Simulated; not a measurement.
The input:

```
crystal:
  lattice:
    - [0.0, 2.918594, 0.0]
    - [2.918594, 0.0, 0.0]
    - [1.459297, 1.459297, -4.994526]
  atoms:
    - { symbol: Nb, position: [0.0, 0.0, 0.0] }
    - { symbol: Nb, position: [0.75, 0.25, 0.5] }
    - { symbol: H, position: [0.5, 0.5, 0.0] }
    - { symbol: H, position: [0.25, 0.75, 0.5] }
  symmetry: { tolerance: 0.0003 }
kpoints:
  mp_grid: { grid: [12, 12, 7], shift: [0, 0, 0] }
  band_path:
    path:
      - [0.0, 0.0, 0.0]
      - [0.5, 0.5, 0.5]
      - [0.5, 0.5, 0.25]
      - [0.0, 0.5, 0.0]
      - [0.0, 0.0, 0.0]
      - [0.0, 0.0, -0.5]
      - [0.0, 0.45731563, -0.27134218]
    npoints: 8
magnetization:
  spin_polarized: false
scf:
  occupations: { method: fermi_dirac }
  lower_state_search: "off"
  max_iter: 200
hamiltonian:
  pseudopotentials: { kind: paw }
  xc: r2scan
basis:
  ecutwfc: 500
  fft_grid_basis: typed
output:
  forces: true
  stress: true
  eigenvalues: true
  bader: true
  populations: true
  elf: true
  write_potential: true
  volumetric_format: npy
  dos:
    e_range: [-12, 8]
    de: 0.05
    projected: { site_lists: { H: [H], Nb: [Nb] } }
checkpoint:
  read: saved_state
```

Predict the main features of the band structure. The path is Γ–X–P–N–Γ–M–S.

A metal: 2 bands cross the Fermi level along this path. The last band that the electron count would fill rises to 0.21 eV above the Fermi level at Γ, leaving holes there, and the next band dips to 0.28 eV below it between Γ and X, holding electrons: an overlap of 0.49 eV. At S the nearest levels lie 0.48 eV below and 0.37 eV above the Fermi level.

The structure was built from a prototype or by substitution, so it need not be a known phase.

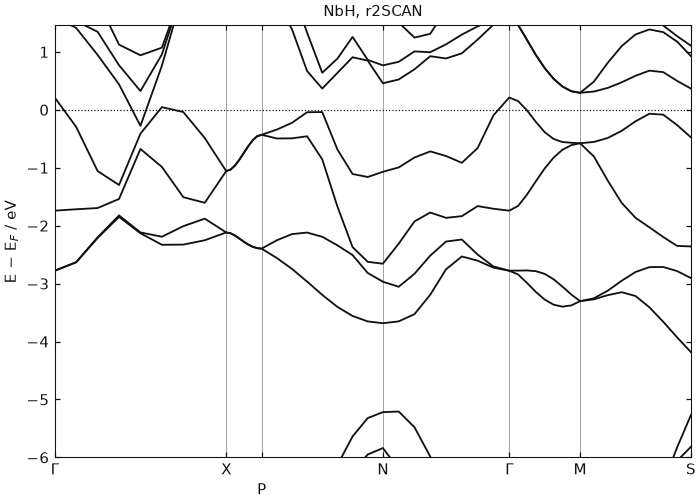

Band structure. Energies are counted from the Fermi level. The path runs straight from each named point to the next.

Cost: the run behind this (4 atoms in its input) took 45 s (wall time) on one thread (processor not recorded). The program was a development build.
